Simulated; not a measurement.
# F_i in GaN: formation energy and charge states

An F interstitial, placed in a void of the lattice (F_i) in GaN (F4̄3m), in a supercell of 54 atoms. The energies are r²SCAN results of an electronic-structure code. Formation energies are given with chemical potentials of the pure elements. The solid line is the lowest formation energy, dotted lines continue each charge state, and the slope is the charge.

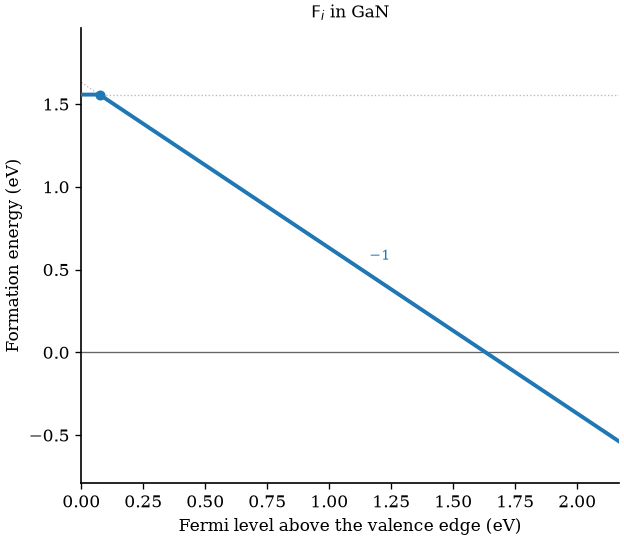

As the Fermi level rises through the gap, the lowest state goes 0 → −1. The transition level is ε(0/−1) = 0.07 eV above the valence edge. ε(0/−1) lies so close to a band edge that a cell of 54 atoms can't tell it from a shallow level. The formation energy is negative above about 1.6 eV; the crystal would take up the defect until the Fermi level leaves that range.

Charge states from 0 to −1 were run. Only this site was run; in some charge states another one may be lower. Charged states carry corrections for the periodic images and the potential's zero, of up to 0.09 eV. The gap is 2.17 eV in r²SCAN, as a rule still less than the measured one. F is taken from the pure element. If one of its compounds is more stable under these conditions, the defect costs more, by the same amount in every charge state.

Unless a measurement is named, the values are calculated.

Measured cost of this study's runs, whether or not they are used above, all on 4 threads of Arm Neoverse V2, shared host:

| run | level | formula | atoms | charge | k-mesh | cutoff | wall time |
| --- | --- | --- | --- | --- | --- | --- | --- |
| relaxation of atoms | r2SCAN | Ga27N27F | 55 | -1 | 2×2×2 | 500 eV | 4.6 min |
| relaxation of atoms | r2SCAN, spin-polarised | Ga27N27F | 55 | 0 | 2×2×2 | 500 eV | 15 min |
| relaxation of atoms | r2SCAN | GaN | 2 | 0 | 6×6×6 | 500 eV | 1.4 s |
| SCF, from a saved state | r2SCAN | Ga27N27F | 55 | -1 | 2×2×2 | 500 eV | 75 s |
| SCF, from a saved state | r2SCAN, spin-polarised | Ga27N27F | 55 | 0 | 2×2×2 | 500 eV | 16 min |
| SCF and fields at the nuclei, from a saved state | r2SCAN, spin-polarised | Ga27N27F | 55 | 0 | 2×2×2 | 500 eV | 2 min |
| SCF and bands | r2SCAN | GaN | 2 | 0 | 6×6×6 | 500 eV | 1.4 s |
| place-levels (post-processing) | r2SCAN | Ga27N27F | 55 | 0 | – | – | 0.18 s |

Each time is that of one step. Some steps read the files of earlier runs, which need not all be listed here.
